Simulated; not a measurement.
# Honeycomb GeS bilayer, like faces together: how its atoms lie

Honeycomb GeS bilayer, like faces together; a = 3.491 Å in the plane. Cell and atoms were relaxed with r²SCAN with D4 dispersion.

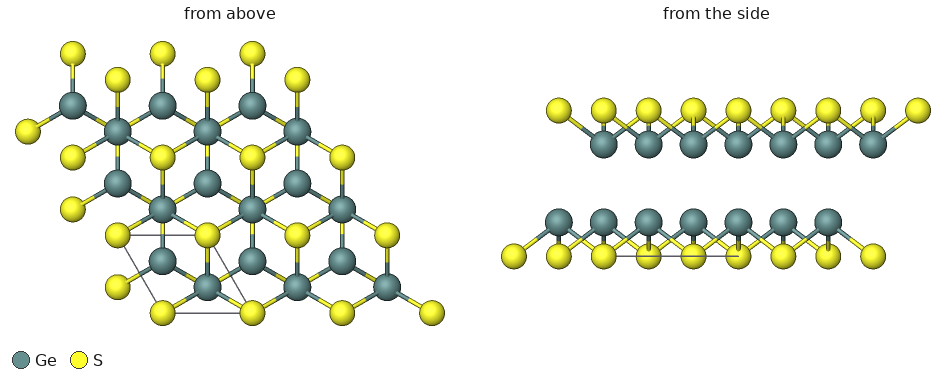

Two layers lie on one another. The gap between them, from the highest nuclei of one to the lowest of the next, measures 3.03 Å, and no bonds cross it. The closest atoms on its two sides are 3.64 Å apart. Around each Ge lie three S, 2.41 Å away.

Measured cost: 59 s on 4 threads of Intel Xeon 6975P-C (Granite Rapids), shared host (cell relaxation, r2SCAN-D4, GeS, 4 atoms, k-mesh 12×12×1, cutoff 500 eV).
